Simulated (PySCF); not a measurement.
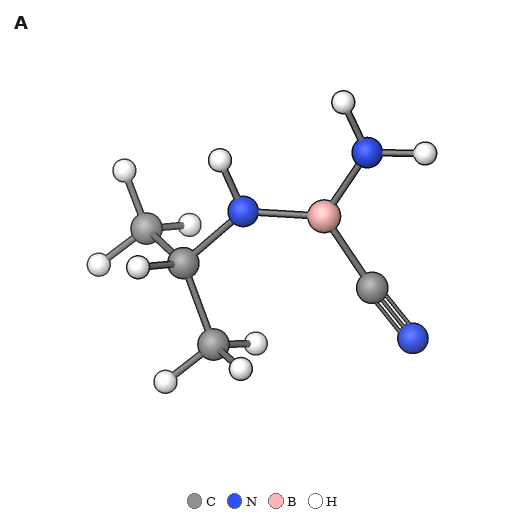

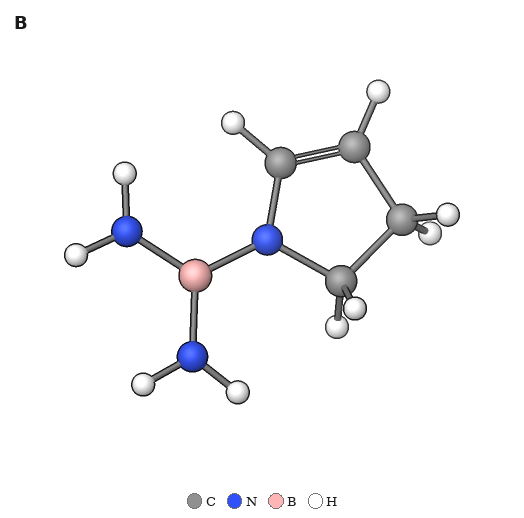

2 stationary structures of one formula. Geometries: GFN2-xTB. Electronic energies: PBE0/def2-SVPD (PySCF 2.14.0), without zero-point energy. No frequency run is at hand to confirm each as a minimum. Each is one conformer, not always the lowest.

Which is lowest in energy, and by how much?

B is lowest; A lies 72.2 kJ/mol above it. A is `CC(C)NB(N)C#N`, B is `NB(N)N1C=CCC1`.

The geometry is semi-empirical. Around B such bond lengths and angles can be off by a tenth of an ångström or more and by several degrees, and values that hang on the shape move with them.

Of two timed runs behind this (TDDFT PBE0/def2-SVPD; inputs of 18 atoms), the shorter took 1.7 min of wall time and the longer 1.9 min, on one thread of Arm Neoverse N1. The hosts were shared with other jobs, which can slow a run.
